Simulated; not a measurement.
**3-layer blue phosphorene (AA') in a perpendicular field**

Wanted: the out-of-plane response of the 3-layer blue phosphorene (AA'). A positive field points along +c.

Calculated with an electronic-structure code; plane-wave DFT, PBE-D3(BJ), built-in PAW.

### Step 1. The structure

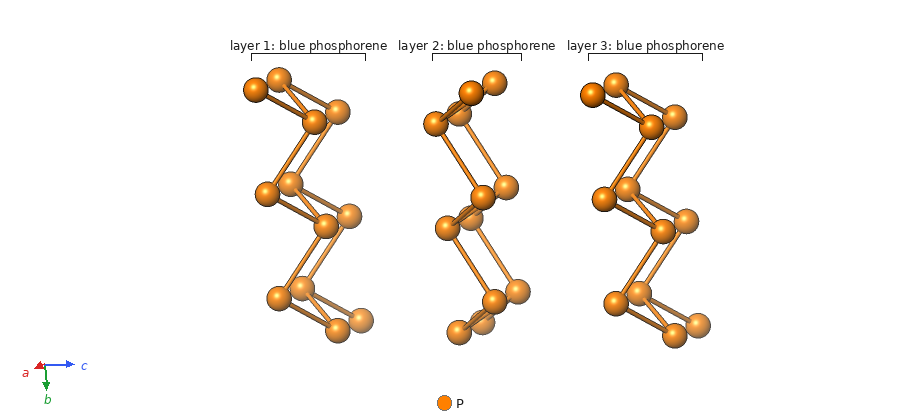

The cell as given, from the side, with the c axis across the page (phosphorus orange). 2×3×1 cells are drawn.

The cell holds 6 atoms: 6 P. Its edges and angles: a = 3.280 Å, b = 3.280 Å, c = 51.220 Å, α = 90.0°, β = 90.0°, γ = 120.0°. Regions: layer 1: blue phosphorene, 2 atoms (2 P); layer 2: blue phosphorene, 2 atoms (2 P); layer 3: blue phosphorene, 2 atoms (2 P). Vacuum lies along c.

### Step 2. Relaxing the slab

The starting cell is a guess, so the in-plane lattice and the atoms are relaxed first, with the slab cut off from its images along the normal.

Contents of input.yaml:

```yaml
crystal:
  lattice:
    - [3.28, 0.0, 0.0]
    - [-1.64, 2.8405633244, 0.0]
    - [0.0, 0.0, 51.2200000002]
  atoms:
    - { symbol: P, position: [0.6666666667, 0.3333333333, 0.4012104647] }
    - { symbol: P, position: [0.3333333333, 0.6666666667, 0.4254197579] }
    - { symbol: P, position: [0.3333333333, 0.6666666667, 0.4878953534] }
    - { symbol: P, position: [0.6666666667, 0.3333333333, 0.5121046466] }
    - { symbol: P, position: [0.6666666667, 0.3333333333, 0.5745802421] }
    - { symbol: P, position: [0.3333333333, 0.6666666667, 0.5987895353] }
  periodic: [true, true, false]
kpoints:
  mp_grid: { grid: [12, 12, 1] }
hamiltonian:
  xc: pbe
  dispersion: d3bj
scf:
  occupations: { method: fermi_dirac, width: 0.05 }
  convergence: { dr2_threshold: 1.0e-09 }
relax:
  f_tol: 0.004
  max_steps: 90
  cell: {}
output:
  write_potential: true
  write_density: true
  volumetric_format: npy
```

Launch:

```
$ dft run input.yaml --threads 2 --pin off --max-ram 3072MiB --backend cpu --events-out ev --progress --plain --runs-dir out
```

Numbers of over 12 decimals in the logs are rounded to 6 here.

Output:

```text
Warning: relax.cell: scf.convergence.dr2_threshold = 1e-9 eV is looser than the 1.48216071421e-10 eV advised for a relaxation that steers and ends on the stress (1e-10 eV for each atom of the cell: 6, times the square of relax.cell.stress_2d_tol = 0.05 N/m over 20.1 Å (the atoms' height at the walk's start and 5 Å past either face), 2.485e-2 GPa, over a crystal's default 0.05). What an SCF threshold leaves in a stress goes as its square root, and in the free energy as the threshold itself, and one threshold admits the most on a small cell: [figures from the program's tests cut] Set scf.convergence.dr2_threshold to 1.48216071421e-10 eV or tighter. [rest of the remark cut]
Engine: dft, x86_64-unknown-linux-gnu
Pseudopotentials: kind: paw
Pseudopotential: P, paw, valence charge 5, recommended cutoff 420 eV (normal), P.paw
Functional definition: PBE
  parameter kappa = 0.804
  parameter beta = 0.066725
  exchange = pbe_x(kappa = kappa, mu = beta*pi^2/3)
  correlation = pbe_c(beta = beta)
Crystal: 6 atoms, lattice volume = 477.219 Å³
Basis set: ecut = 420 eV, 9507 PW (Γ), exchange–correlation on 48×48×720 points (8 copies of the dense FFT grid, shifted against one another)
Bands: 21, of which v1, the nominal top of the filled ones, is band 15 counted from 1 (14 counted from 0)
Symmetry: 12 space group operations
Space group: P-3m1 (ITA 164), of the structure as read, at distance tolerance 7.8e-5 Å
k-points: 19 of 144
Non-local potential: P, projectors of the file, l = 0: 2, l = 1: 2, l = 2: 2
PAW form: soft (Blöchl's): semilocal exchange-correlation on the pseudo side does not see the compensation charge
PAW one-centre angular grid: P, 110 points (default); XC on 64 Gauss nodes
Initial density: superposition of atomic densities (neutral atoms: chi_scale 0, normalization atom), corrected by the library's trained network
Initial wavefunctions: pseudopotential atomic-orbital guess
Functional: x = pbe(κ = 0.804, μ = 0.219515), c = pbe(β = 0.066725)
SCF iter   1: F=—  HF=-4535.191225 eV  |F-HF|=—  |Δ(HF+E_count)|=         —  Δρ=1.40e-3  dr2=4.30e-2  ethr=1.77e-3  ⟨swp⟩=13.8  Hψ=3875  notcnv=0
preconditioner: auto → LDOS  [insulator: Δε(μ)=0.195 eV  Ē_g=8.734 eV  σ=0.050 eV  W_gap=0.73  n_scr=28 (ndim 8)  ℏωp=9.3 eV  f_vac=0.718  D(μ)=0.88/eV (n_scr^D=8)  ε∞_Penn≈2.1  β→1.0]
SCF iter   2: F=—  HF=-4535.192740 eV  |F-HF|=—  |Δ(HF+E_count)|=   1.51e-3  Δρ=1.03e-3  dr2=3.76e-2  ethr=1.43e-4  ⟨swp⟩=4.4  Hψ=1078  notcnv=0  defer=7
SCF iter   3: F=—  HF=-4535.188110 eV  |F-HF|=—  |Δ(HF+E_count)|=   4.63e-3  Δρ=3.94e-4  dr2=6.95e-3  ethr=1.25e-4  ⟨swp⟩=2.9  Hψ=727  notcnv=0  defer=7
SCF iter   4: F=—  HF=-4535.187399 eV  |F-HF|=—  |Δ(HF+E_count)|=   7.11e-4  Δρ=1.01e-4  dr2=6.35e-4  ethr=2.32e-5  ⟨swp⟩=2.7  Hψ=642  notcnv=0  defer=7
SCF iter   5: F=—  HF=-4535.187368 eV  |F-HF|=—  |Δ(HF+E_count)|=   3.08e-5  Δρ=3.08e-5  dr2=4.01e-5  ethr=2.12e-6  ⟨swp⟩=2.5  Hψ=618  notcnv=0  defer=7
SCF iter   6: F=—  HF=-4535.187361 eV  |F-HF|=—  |Δ(HF+E_count)|=   7.19e-6  Δρ=9.66e-6  dr2=2.49e-6  ethr=1.34e-7  ⟨swp⟩=2.5  Hψ=699  notcnv=0  defer=7
SCF iter   7: F=—  HF=-4535.187313 eV  |F-HF|=—  |Δ(HF+E_count)|=   4.81e-5  Δρ=4.74e-6  dr2=3.65e-7  ethr=8.30e-9  ⟨swp⟩=3.2  Hψ=878  notcnv=0  defer=7
SCF iter   8: F=—  HF=-4535.187313 eV  |F-HF|=—  |Δ(HF+E_count)|=   5.38e-8  Δρ=1.00e-6  dr2=1.49e-8  ethr=1.22e-9  ⟨swp⟩=2.9  Hψ=767  notcnv=0  defer=7
SCF iter   9: F=—  HF=-4535.187313 eV  |F-HF|=—  |Δ(HF+E_count)|=   6.90e-9  Δρ=5.52e-7  dr2=3.09e-9  ethr=4.95e-11  ⟨swp⟩=3.3  Hψ=940  notcnv=0  defer=7
SCF iter  10: F=-4535.187313 eV  HF=-4535.187313 eV  |F-HF|=2.46e-10  |Δ(HF+E_count)|=  2.25e-10  Δρ=1.50e-7  dr2=2.48e-10  ethr=3.33e-12  ⟨swp⟩=11.1  Hψ=3175  notcnv=0
SCF 1 converged in 10 iterations: F = -4535.187313 eV  dr2 = 2.48e-10
  greatest PAW one-centre occupation: 0.822 electrons in one spin orbital (limit 2), on the P atom at site 3 (counted from 0), in its partial waves of l = 0
relax step   1: F+E_penalty+E_count = -4535.18731276 eV  Δ(F+E_penalty+E_count) = +0.000e0 eV  max|allowed force component| = 4.094e-1 eV/Å  Δτ_max = 0.0000 Å  P = -1.911 N/m  Ω = 477.219 Å³  fix = [c, alpha, beta]  reactions: c -0.000 N/m  (10 SCF iters, accepted)
Crystal: 6 atoms, lattice volume = 475.119 Å³
Basis set: ecut = 420 eV, 9447 PW (Γ), exchange–correlation on 48×48×720 points (8 copies of the dense FFT grid, shifted against one another)
Initial density: handed on by an earlier stage of this run
Initial wavefunctions: those handed on with the density
iter 1 solved again at ethr=3.38e-4 eV; its pass at ethr=3.10e-3 eV (dr2=1.01e-1 eV) is discarded
SCF iter   1: F=—  HF=-4535.344253 eV  |F-HF|=—  |Δ(HF+E_count)|=         —  Δρ=6.26e-3  dr2=1.02e-1  ethr=3.38e-4  ⟨swp⟩=2.3  Hψ=4252  notcnv=0
preconditioner: auto → Resta (q_TF=auto, 1.722 Å⁻¹)  ε∞=2.1  [insulator: Δε(μ)=0.578 eV  Ē_g=8.787 eV  σ=0.050 eV  W_gap=0.99  n_scr=28 (ndim 8)  ℏωp=9.3 eV  f_vac=0.706  D(μ)=0.02/eV (n_scr^D=0)  ε∞_Penn≈2.1  vacuum switching on, ρ_ref=5.6e-3 e/Å³]
SCF iter   2: F=—  HF=-4535.340682 eV  |F-HF|=—  |Δ(HF+E_count)|=   3.57e-3  Δρ=3.18e-3  dr2=3.27e-2  ethr=3.38e-4  ⟨swp⟩=2.7  Hψ=616  notcnv=0  defer=2
SCF iter   3: F=—  HF=-4535.345161 eV  |F-HF|=—  |Δ(HF+E_count)|=   4.48e-3  Δρ=1.53e-3  dr2=4.27e-2  ethr=1.09e-4  ⟨swp⟩=3.9  Hψ=869  notcnv=0  defer=2
SCF iter   4: F=—  HF=-4535.340850 eV  |F-HF|=—  |Δ(HF+E_count)|=   4.31e-3  Δρ=2.04e-4  dr2=3.81e-4  ethr=1.09e-4  ⟨swp⟩=2.6  Hψ=731  notcnv=0  defer=10
SCF iter   5: F=—  HF=-4535.340854 eV  |F-HF|=—  |Δ(HF+E_count)|=   3.99e-6  Δρ=6.30e-5  dr2=1.35e-4  ethr=1.27e-6  ⟨swp⟩=3.3  Hψ=961  notcnv=0  defer=7
SCF iter   6: F=—  HF=-4535.340839 eV  |F-HF|=—  |Δ(HF+E_count)|=   1.51e-5  Δρ=2.39e-5  dr2=1.89e-5  ethr=4.50e-7  ⟨swp⟩=2.1  Hψ=543  notcnv=0  defer=8
SCF iter   7: F=—  HF=-4535.340835 eV  |F-HF|=—  |Δ(HF+E_count)|=   4.13e-6  Δρ=2.19e-6  dr2=2.00e-8  ethr=6.30e-8  ⟨swp⟩=3.1  Hψ=754  notcnv=0  defer=8
SCF iter   8: F=—  HF=-4535.340789 eV  |F-HF|=—  |Δ(HF+E_count)|=   4.55e-5  Δρ=7.09e-7  dr2=1.25e-8  ethr=6.66e-11  ⟨swp⟩=4.1  Hψ=1121  notcnv=0  defer=8
SCF iter   9: F=—  HF=-4535.340789 eV  |F-HF|=—  |Δ(HF+E_count)|=  1.76e-10  Δρ=2.42e-7  dr2=2.00e-9  ethr=4.18e-11  ⟨swp⟩=2.5  Hψ=575  notcnv=0  defer=8
SCF iter  10: F=-4535.340789 eV  HF=-4535.340789 eV  |F-HF|=9.09e-13  |Δ(HF+E_count)|=  2.23e-10  Δρ=2.63e-8  dr2=3.47e-12  ethr=3.33e-12  ⟨swp⟩=11.5  Hψ=3153  notcnv=0
SCF 2 converged in 10 iterations: F = -4535.340789 eV  dr2 = 3.47e-12
[...]
SCF iter   8: F=—  HF=-4535.420921 eV  |F-HF|=—  |Δ(HF+E_count)|=   4.86e-8  Δρ=3.97e-7  dr2=1.09e-9  ethr=8.44e-11  ⟨swp⟩=2.9  Hψ=805  notcnv=0
SCF iter   9: F=-4535.420921 eV  HF=-4535.420921 eV  |F-HF|=7.91e-11  |Δ(HF+E_count)|=   1.61e-9  Δρ=8.83e-8  dr2=1.04e-10  ethr=3.33e-12  ⟨swp⟩=11.4  Hψ=3177  notcnv=0
SCF 3 converged in 9 iterations: F = -4535.420921 eV  dr2 = 1.04e-10
  greatest PAW one-centre occupation: 0.819 electrons in one spin orbital (limit 2), on the P atom at site 3 (counted from 0), in its partial waves of l = 0
relax step   3: F+E_penalty+E_count = -4535.42092093 eV  Δ(F+E_penalty+E_count) = -8.013e-2 eV  max|allowed force component| = 1.583e-1 eV/Å  Δτ_max = 0.2000 Å  P = +0.534 N/m  Ω = 466.177 Å³  energy of the carried Pulay correction = +3.680e-4 eV  fix = [c, alpha, beta]  reactions: c +0.000 N/m  (9 SCF iters, accepted)
[...]
relax step   4: F+E_penalty+E_count = -4535.45036096 eV  Δ(F+E_penalty+E_count) = -2.944e-2 eV  max|allowed force component| = 5.899e-2 eV/Å  Δτ_max = 0.1625 Å  P = +0.329 N/m  Ω = 467.142 Å³  energy of the carried Pulay correction = +3.355e-4 eV  fix = [c, alpha, beta]  reactions: c +0.000 N/m  (9 SCF iters, accepted)
[...]
relax step   5: F+E_penalty+E_count = -4535.45817495 eV  Δ(F+E_penalty+E_count) = -7.814e-3 eV  max|allowed force component| = 1.521e-2 eV/Å  Δτ_max = 0.1200 Å  P = -0.057 N/m  Ω = 468.414 Å³  energy of the carried Pulay correction = +2.928e-4 eV  fix = [c, alpha, beta]  reactions: c -0.000 N/m  (8 SCF iters, accepted)
[...]
relax step   6: F+E_penalty+E_count = -4535.45826285 eV  Δ(F+E_penalty+E_count) = -8.790e-5 eV  max|allowed force component| = 5.319e-2 eV/Å  Δτ_max = 0.0538 Å  P = +0.500 N/m  Ω = 466.351 Å³  energy of the carried Pulay correction = +3.621e-4 eV  fix = [c, alpha, beta]  reactions: c +0.000 N/m  (8 SCF iters, accepted)
[...]
relax step   7: F+E_penalty+E_count = -4535.45888244 eV  Δ(F+E_penalty+E_count) = -6.196e-4 eV  max|allowed force component| = 6.239e-3 eV/Å  Δτ_max = 0.0043 Å  P = +0.030 N/m  Ω = 468.097 Å³  energy of the carried Pulay correction = +3.034e-4 eV  fix = [c, alpha, beta]  reactions: c +0.000 N/m  (7 SCF iters, accepted)
[...]
relax step   8: F+E_penalty+E_count = -4535.45888566 eV  Δ(F+E_penalty+E_count) = -3.225e-6 eV  max|allowed force component| = 2.460e-4 eV/Å  Δτ_max = 0.0023 Å  P = +0.001 N/m  Ω = 468.205 Å³  energy of the carried Pulay correction = +2.998e-4 eV  fix = [c, alpha, beta]  reactions: c +0.000 N/m  (6 SCF iters, accepted)
Initial wavefunctions: pseudopotential atomic-orbital guess (no wavefunctions were taken with the density)
iter 1 solved again at ethr=3.80e-7 eV; its pass at ethr=3.10e-3 eV (dr2=1.14e-4 eV) is discarded
SCF iter   1: F=—  HF=-4535.458696 eV  |F-HF|=—  |Δ(HF+E_count)|=         —  Δρ=6.68e-6  dr2=2.09e-8  ethr=3.80e-7  ⟨swp⟩=5.6  Hψ=5676  notcnv=0
eigensolver tolerance schedule: the retry pair's looser diagonalisation over-reported the residual by 5447.62 of it (diagonalisation noise at 2.02 of the residual, at the tolerance the schedule requests for it); recorded, not acted on — ethr = c·dr2/N_el stays at c = 1.0e-1
preconditioner: auto → Resta (q_TF=auto, 1.726 Å⁻¹)  ε∞=2.1  [insulator: Δε(μ)=1.286 eV  Ē_g=8.819 eV  σ=0.050 eV  W_gap=1.00  n_scr=28 (ndim 8)  ℏωp=9.4 eV  f_vac=0.686  D(μ)=0.00/eV (n_scr^D=0)  ε∞_Penn≈2.1  vacuum switching on, ρ_ref=5.6e-3 e/Å³]
SCF iter   2: F=—  HF=-4535.458645 eV  |F-HF|=—  |Δ(HF+E_count)|=   5.14e-5  Δρ=3.42e-6  dr2=6.14e-9  ethr=6.98e-11  ⟨swp⟩=5.2  Hψ=1462  notcnv=0
SCF iter   3: F=—  HF=-4535.458645 eV  |F-HF|=—  |Δ(HF+E_count)|=   5.35e-8  Δρ=1.01e-6  dr2=6.26e-9  ethr=2.05e-11  ⟨swp⟩=2.2  Hψ=719  notcnv=0
SCF iter   4: F=—  HF=-4535.458645 eV  |F-HF|=—  |Δ(HF+E_count)|=   3.48e-9  Δρ=2.75e-7  dr2=1.22e-9  ethr=2.05e-11  ⟨swp⟩=3.3  Hψ=721  notcnv=0
SCF iter   5: F=-4535.458645 eV  HF=-4535.458645 eV  |F-HF|=3.64e-11  |Δ(HF+E_count)|=  6.18e-11  Δρ=7.93e-8  dr2=5.90e-11  ethr=3.33e-12  ⟨swp⟩=12.7  Hψ=3174  notcnv=0
SCF 9 converged in 5 iterations: F = -4535.458645 eV  dr2 = 5.90e-11
relax step   9: F+E_penalty+E_count = -4535.45864493 eV  Δ(F+E_penalty+E_count) = +2.407e-4 eV  max|allowed force component| = 2.721e-4 eV/Å  Δτ_max = 0.0000 Å  P = -0.008 N/m  Ω = 468.205 Å³  fix = [c, alpha, beta]  reactions: c -0.000 N/m  stress off target by 7.52e-3 N/m on what of the cell is left free  SCF on the basis re-selected at this cell (its energy is not comparable with the rows above)  (5 SCF iters)
basis re-selected at this cell: Δ(F+E_penalty+E_count) = +2.407e-4 eV, ΔP = -0.009 N/m vs the last step (what re-selecting the basis moved, of the pressure what is left beyond the Pulay correction that the steps carried, after the strain that the cell walked since its last selection, with what the two solves' SCF thresholds leave and, on support functions, any second-order correction that the steps lacked; it is no m [...]
SCF converged after 5 iterations
Free energy (F): -4535.458645 eV
Harris-Foulkes:  -4535.458645 eV  (|F-HF|=3.64e-11)
Internal energy: -4535.458644 eV  (E = F + TS)
E sigma→0 (E₀):  -4535.458645 eV
Entropy (-TS):   -0.000001 eV (-0.000 meV/atom)
Fermi energy:    -5.046350 eV
--- Per-component energies (eV) ---
  E_band       = -342.393685
  E_kinetic    = 418.333677
  E_local      = -70661.928603  (includes V_loc(G=0)·N_el)
  E_nonlocal   = 204.210794
  E_hartree    = 35051.742373
  E_xc         = -366.509229
  E_vxc        = -361.217296  (∫ρ·V_xc dr)
  E_paw        = -3416.090622  (= ΣΔE_a)
  E_vpaw       = -45.276417  (= ΣTr[D̂ρ^β])
  E_aug_tail   = 0.000020  (compensation charges beyond the density's cutoff)
  E_ewald      = 34236.346467
  E_disp       = -1.563521  (pairwise vdW)
  E_smearing   = -0.000001  (= −TS)
  E_closure    = -0.000000  (closes the sum)
  Σ components = -4535.458645   (vs F -4535.458645, Δ=0.00e0)
--- Forces (eV/Å), atoms counted from 1 ---
  atom   1  P     -0.00000000     0.00000000    -0.00027211
  atom   2  P      0.00000000    -0.00000000    -0.00019728
  atom   3  P      0.00000000    -0.00000000     0.00006452
  atom   4  P     -0.00000000     0.00000000    -0.00006452
  atom   5  P      0.00000000     0.00000000     0.00019728
  atom   6  P     -0.00000000    -0.00000000     0.00027211
  max |Σ_I F_I| component: 7.40e-17 eV/Å
--- 2D stress c σ (N/m, compression-positive) ---
       -0.007519      -0.000000      -0.000000
       -0.000000      -0.007519      -0.000000
       -0.000000      -0.000000      -0.000000
  P = ½ c Tr σ = -0.0075 N/m
--- Band table (eV; the first three rows and the last of 19) ---
  k-point 0: bands = [... 11 lower, -6.1938, -6.1901, -6.1901, -5.9552, -2.1944, -2.1944, -2.1781, -2.1663, ... 2 higher]
  k-point 1: bands = [... 11 lower, -6.4675, -6.4525, -6.4485, -5.8992, -2.5108, -2.4716, -2.4436, -1.8703, ... 2 higher]
  k-point 2: bands = [... 11 lower, -7.0041, -7.0031, -6.4136, -5.7762, -3.2292, -3.1657, -3.1073, -1.2347, ... 2 higher]
  k-point 18: bands = [... 11 lower, -7.9242, -7.9242, -7.6995, -7.6995, -4.3042, -4.0852, -3.8724, -1.1520, ... 2 higher]
  the weakly bound empty levels are not read free of the cell's end (no_gap_told)
--- Relaxed structure (8 steps of the walk, 8 accepted, 1 SCFs on fresh bases) ---
  F+E_penalty+E_count = -4535.45864493 eV   max|allowed force component| = 2.721e-4 eV/Å   (the final SCF, on the basis selected at the relaxed cell)
  cell:  # Å, volume = 468.2052 Å³
    - [3.248875, 0.0, 0]
    - [-1.624437, 2.813608, 0]
    - [0, 0, 51.2200000002]
  atoms:
    - { symbol: P, position: [0.666667, 0.333333, 0.387150] }
    - { symbol: P, position: [0.333333, 0.666667, 0.411489] }
    - { symbol: P, position: [0.333333, 0.666667, 0.487832] }
    - { symbol: P, position: [0.666667, 0.333333, 0.512168] }
    - { symbol: P, position: [0.666667, 0.333333, 0.588511] }
    - { symbol: P, position: [0.333333, 0.666667, 0.612850] }
```

Elapsed: 2.3 min, on 2 threads of AMD EPYC (Zen 3), shared host; peak memory 0.73 GiB; 4.1 min of CPU time.

Relaxation path:

```csv
step,energy less that of the first step (eV),largest force component (eV/Å),volume (Å³)
1,0.0000,0.4094,477.22
2,-0.1535,0.1514,475.12
3,-0.2336,0.1583,466.18
4,-0.2630,0.0590,467.14
5,-0.2709,0.0152,468.41
6,-0.2710,0.0532,466.35
7,-0.2716,0.0062,468.10
8,-0.2716,0.0002,468.21
9*,-0.2713,0.0003,468.21
```

Relaxation steps marked * repeat the geometry before them on a plane-wave basis chosen anew for their cell, so energy and pressure can jump there.

The run keeps the 12 symmetry operations that it works with, so distortions that break them were not tested.

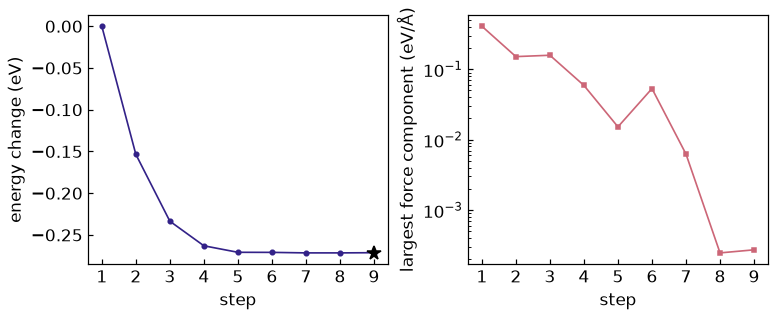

Energy and largest force along the relaxation. Stars mark steps on a basis chosen anew.

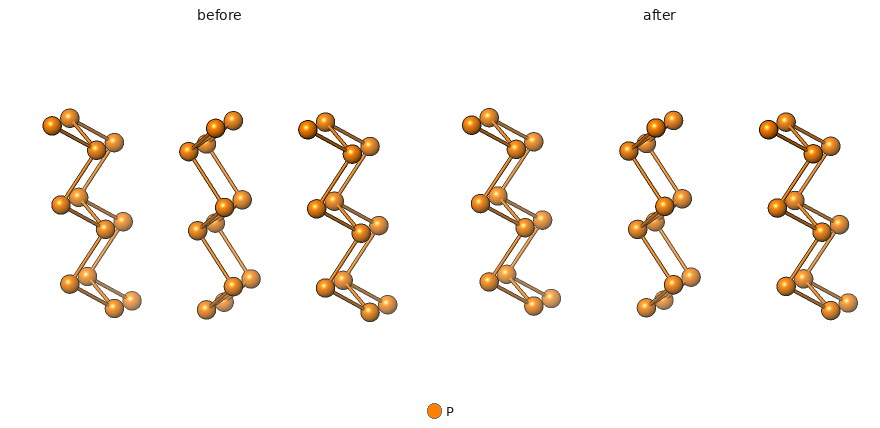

Before and after, at one scale.

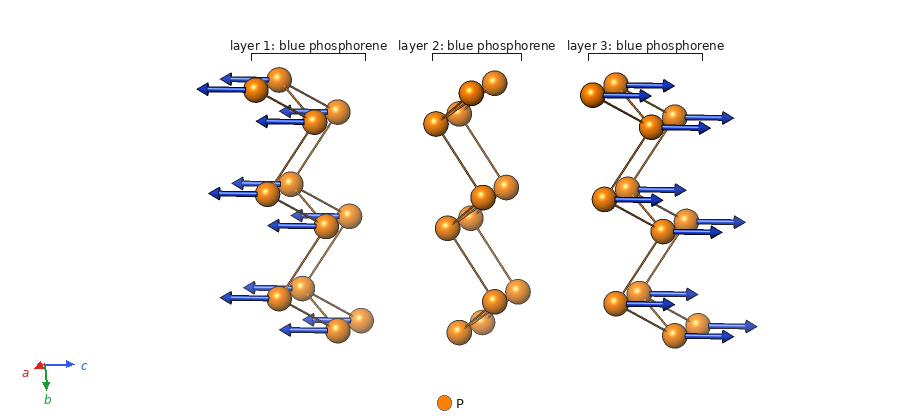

Displacements in the relaxation, exaggerated, measured against the changing cell; the longest in the cell stands for 0.72 Å. 2×3×1 cells are drawn.

| cell as run | before | after | change |
| --- | --- | --- | --- |
| a (Å) | 3.280 | 3.249 | -0.9 % |
| b (Å) | 3.280 | 3.249 | -0.9 % |

The atoms that moved most (Å, along periodic axes as changes of fractional coordinates times the final cell, across vacuum about the mean position):

```csv
atom,dx,dy,dz,length
P6,0.000,0.000,0.720,0.720
P1,0.000,0.000,-0.720,0.720
P2,0.000,0.000,-0.714,0.714
P5,0.000,0.000,0.714,0.714
```

The relaxed structure:

```xyz
6
Lattice="3.2489 0.0000 0.0000 -1.6244 2.8136 0.0000 0.0000 0.0000 51.2200" Properties=species:S:1:pos:R:3
P     1.6244    0.9379   19.8298
P     0.0000    1.8757   21.0765
P     0.0000    1.8757   24.9868
P     1.6244    0.9379   26.2332
P     1.6244    0.9379   30.1435
P     0.0000    1.8757   31.3902
```

The lattice constant a goes from 3.280 to 3.249 Å.

(Part 1 of 3 ends here.)

[Logs are printed without paths, hosts, clocks, repeated set-up lines and the standing remarks that a program may print on its own settings, such as how far it seeks lower states.]

[Hosts, paths, dates, database ids (printed as entryN), source tags and the programs' standing remarks are cut or masked in the printed files.]

[Maps of the electrostatic potential energy from the program leave out the sawtooth potential of an applied field or a dipole correction, so their vacuum need not be flat; planar profiles and work functions include it.]
